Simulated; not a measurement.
# Short-range order in 33Al₂O₃–33CaO–33SiO₂ (mol %) glass

A 33Al₂O₃–33CaO–33SiO₂ (mol %) glass at 2.93 g/cm³. 120 atoms were melted at 4500 K with the pair potential of Pedone and co-workers (2006) and cooled to 300 K at 20 K/ps. After that cell and atoms were relaxed with PBE, which took the density from 3.05 to 2.93 g/cm³. g(r) compares the number of pairs at each distance with that of a uniform spread of atoms; distances are smeared by 0.07 Å. Other pairs aren't drawn.

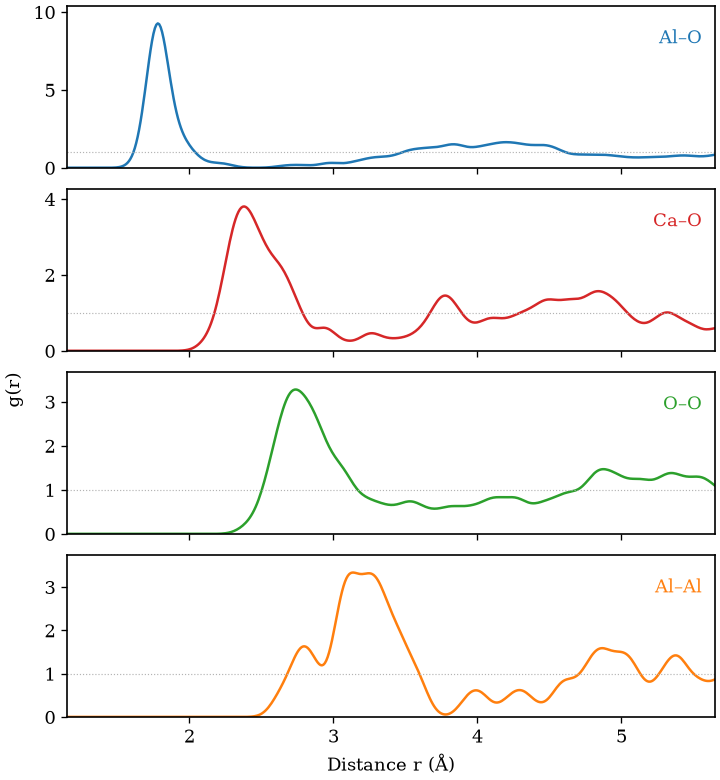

The Al–O bonds average 1.83 Å, with a spread of 0.11 Å. Any cutoff between 2.27 and 2.65 Å counts the same neighbours: 4.42 for each Al atom on average. g(r) of Ca–O peaks at 2.4 Å. Counted to 3.1 Å, a Ca atom has 6.9 O neighbours on average, and 0.1 Å less or more makes that 6.8 or 7.0. Real glass of this kind has fewer aluminium atoms without exactly four oxygens; some of these come from the fast quench. The curves end at 5.7 Å, half the width of the periodic box.

Values given without a source come from calculations.

Cost of the run (cell relaxation, PBE, CaAl2SiO6, 120 atoms, k-mesh 1×1×1, cutoff 420 eV): 3.4 min of wall time on 4 threads of Intel Xeon 6975P-C (Granite Rapids), shared host.
